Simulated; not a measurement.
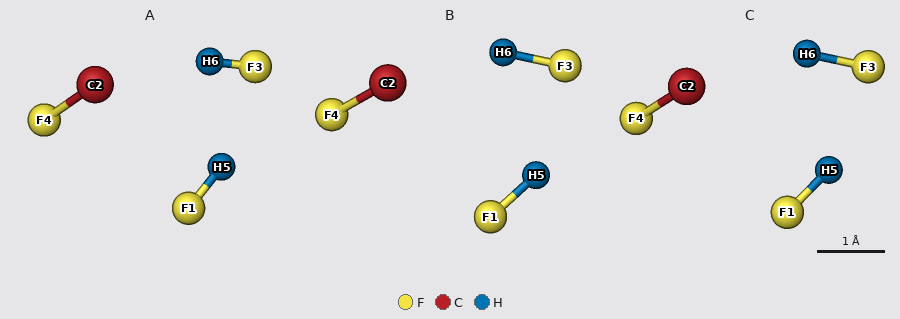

3 geometries from one relaxation of CH2F3 (multiplicity 2) (started from a transition state, displaced along its imaginary mode), in shuffled order. Style: ball-and-stick. Shown face on.

All numbers below come from UKS PBE0-D4/def2-TZVP. Settings: force threshold 0.005 eV/Å; at most 200 steps.

Q: Put them in the order of the run, from the start to the converged end.

A: A, C, B. They are steps 0, 1, 9, at +343.1 kJ/mol, +4.89 kJ/mol relative to the last. The energy falls by 343.1 kJ/mol in 8 accepted moves (9 points after the start). The largest force component goes from 23 to 0.0043 eV/Å. The line search rejected the trial step at point 3 of the run, counted from 0. The atom that moves furthest after the best rigid fit is H5 (0.26 Å). Largest moves by element: H 0.26 Å, F 0.21 Å, C 0.13 Å. Among the contacts that change: F3–H6 0.703 → 0.955 Å, F1–H5 0.827 → 0.938 Å, C2–F4 1.281 → 1.254 Å. The run took 22 s on 4 threads of Arm Neoverse V1 (shared host).
